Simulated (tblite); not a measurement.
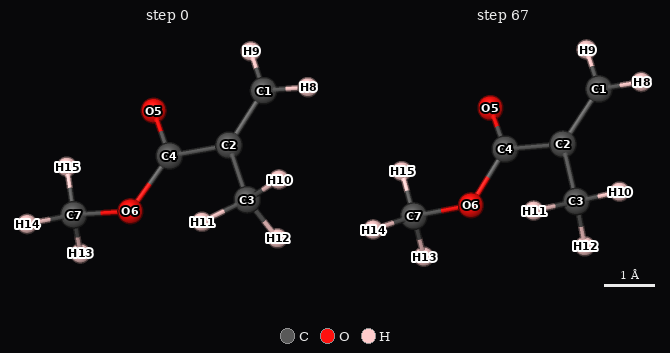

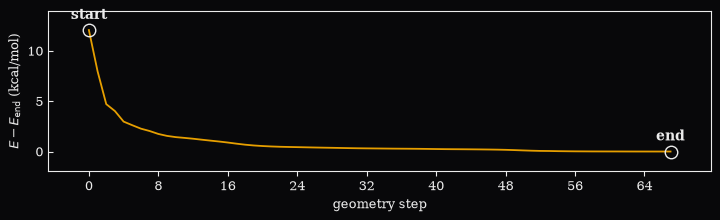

First and last geometry of a relaxation of C5H8O2, with the history of the run. Style: ball-and-stick. Shown at a tilt.

Computed with GFN2-xTB geometry optimisation, gas phase in tblite 0.8.0. 

Question: What do the curves and the structures tell?

Answer: It converged. Over 67 geometry steps the energy falls by 12.1 kcal/mol. H12 moves most after the best rigid fit: 0.60 Å. By element the largest moves are H 0.60 Å, C 0.19 Å, O 0.16 Å. Some distances before and after: C4–O5 1.270 → 1.207 Å, C3–H10 1.132 → 1.087 Å, C3–H11 1.115 → 1.088 Å, C1–H8 1.103 → 1.077 Å. Bond angles that change, for instance: C2–C4–O6 124.9° → 111.7°, C2–C4–O5 117.1° → 124.6°, C2–C1–H8 115.1° → 122.1°. Among other motions, groups turn about C2–C3 by about 25°.
